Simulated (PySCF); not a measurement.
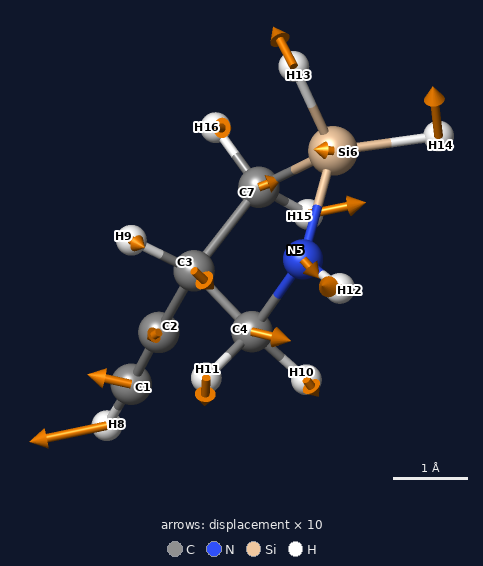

A relaxation of C$_{5}$H$_{9}$NSi. The starting structure is drawn; orange arrows show the displacements, 10 times their true length. The two geometries are superimposed by the best rigid fit.

Style: ball-and-stick. Shown from a free direction.

The start comes from GFN2-xTB. Its atoms were then displaced at random by about 0.01 Å.

Computed with PBE0-D3(BJ)/def2-SVP geometry optimisation, gas phase in PySCF. 

Question: Atoms of which element are displaced furthest, and by how much?

Answer: Hydrogen: up to 0.11 Å, against 0.06 Å for carbon.

Question: Describe the change and its energy.

Answer: H8 moves most after the best rigid fit: 0.11 Å. By element the largest moves are H 0.11 Å, C 0.06 Å, N 0.04 Å, Si 0.03 Å. Among the contacts that change: C3–C4 1.501 → 1.541 Å, C3–H9 1.068 → 1.105 Å, C1–H8 1.038 → 1.074 Å, C4–N5 1.480 → 1.448 Å. Among the angles between lasting bonds that change: N5–Si6–H13 109.3° → 113.4°, H13–Si6–H14 110.6° → 106.7°, N5–C4–H11 107.8° → 111.6°. After 8 geometry steps the energy has fallen by 4.38 kcal/mol.

Time and hardware: the PBE0-D3(BJ)/def2-SVP geometry optimisation behind this (16 atoms in its input) took 2.4 min on one thread of Arm Neoverse N1, with a peak memory of 0.59 GiB. The host was shared with other jobs.
